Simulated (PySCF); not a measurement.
**Single-point calculation, with input and output: Al2H4O**

The run: single-point calculation of Al2H4O. Method and program: RKS PBE0-D4/def2-TZVPP, density fitting (PySCF 2.14.0).

The geometry comes from this level: PBE0-D4/def2-TZVP.

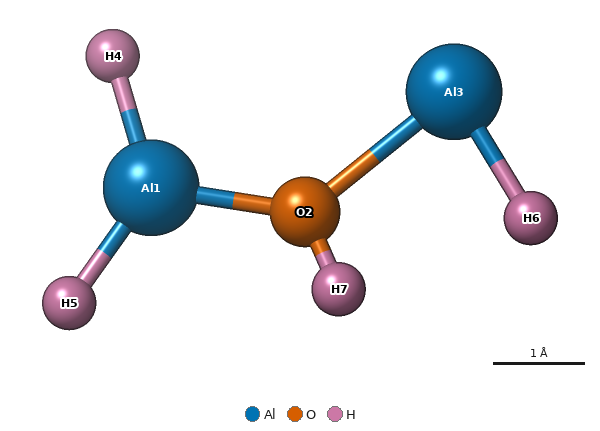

*The structure as given in the input (ball-and-stick view, seen at a tilt; atoms are numbered from 1 in the order of the input). Sticks mark near contacts.*

Bond lengths as drawn: Al–H 1.57 to 1.68 Å, Al–O 1.74 to 2.11 Å and H–O 0.96 Å.

## The input
```python
import json, numpy as np
from pyscf import gto, scf, dft, mp, cc
EV, BOHR = 27.211386245988, 0.529177210903
mol = gto.M(atom="""
Al -1.502766 0.557964 -0.559813
O -0.204174 0.026037 0.462056
Al 1.724303 -0.710349 0.003960
H -1.268338 0.430288 -2.103180
H -2.767089 1.104159 0.206443
H 1.859128 -0.748642 1.681007
H -0.244110 0.053111 1.422257
""", basis="def2-tzvpp", charge=0, spin=0, max_memory=4335, verbose=0)
def mean_field(mol, dm=None):
    mf = dft.RKS(mol, xc="pbe0").density_fit()
    mf.conv_tol = 1e-9; mf.grids.level = 4
    mf.kernel(dm0=dm)
    if not mf.converged: mf = mf.newton().run(mf.mo_coeff, mf.mo_occ)
    assert mf.converged
    return mf
def d4(mol):
    from pyscf.dispersion.dftd4 import DFTD4Dispersion
    real = gto.M(atom=[(mol.atom_pure_symbol(i), mol.atom_coord(i)) for i in range(7)], unit='B', charge=mol.charge, spin=None, basis='def2-svp', verbose=0)
    r = DFTD4Dispersion(real, xc="pbe0", atm=True).get_dispersion(grad=True); return r["energy"], r["gradient"]
def energy_and_gradient(mol, dm=None):
    mf = mean_field(mol, dm); e, g = d4(mol)
    return mf, (mf.e_tot + e) * EV, (mf.nuc_grad_method().kernel()[:7] + g) * EV / BOHR
out = {}
mf = mean_field(mol); e = d4(mol)[0]
out.update(energy=(mf.e_tot + e) * EV, converged=True, dispersion=e * EV)
out['s2'] = mf.spin_square()[0]; out['nelec'] = mol.nelec
print(f"Total energy {out['energy']:.6f} eV, <S^2> {out['s2']:.4f}")
json.dump(out, open("out.json", "w"), default=float)
```

Hardware: 2 threads of Oxide Virtual Turin-like, 27 GiB of memory available, shared host.

Run as:
```bash
OMP_NUM_THREADS=2 python run.py
```

## What the program printed
```
Total energy -15298.795324 eV, <S^2> 0.0000
```

## Summary

```json
{"quantity": "outcome", "value": "converged"}
{"quantity": "total energy", "value": "−15298.7953 eV"}
{"quantity": "dispersion energy", "value": "−0.1063 eV"}
{"quantity": "wall time", "value": "14 s (CPU time 26 s)"}
{"quantity": "peak memory", "value": "0.63 GiB"}
```
